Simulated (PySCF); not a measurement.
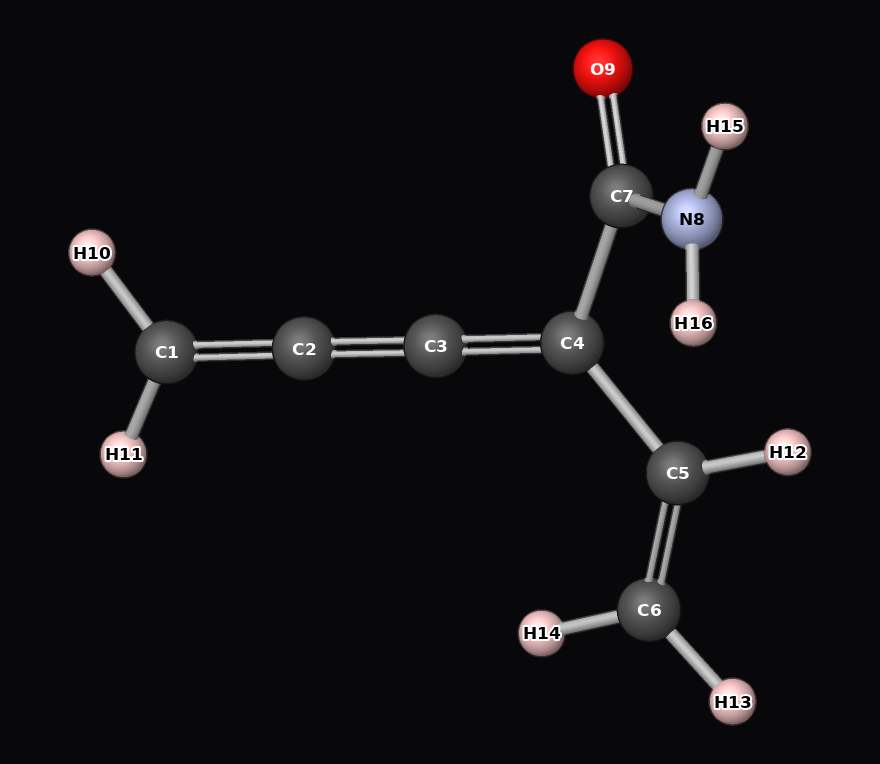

The questions are on isotropic NMR shieldings of the H atoms. Geometry: an image of a reaction path computed with GFN2-xTB, not a minimum. Method: GIAO PBE0/pcSseg-1 NMR shielding, non-relativistic, gas phase (PySCF 2.14.0).

List the isotropic NMR shieldings of the H atoms.

```csv
atom,σ (ppm)
H10,25.87
H11,25.93
H12,25.02
H13,25.90
H14,25.59
H15,27.09
H16,26.81
```

Timing: the PBE0/pcSseg-1 NMR shielding run behind this (16 atoms in its input) needed 18 s of wall time on one thread of Intel Xeon 6975P-C, with a peak memory of 0.86 GiB. The host was shared with other jobs, which can slow a run.
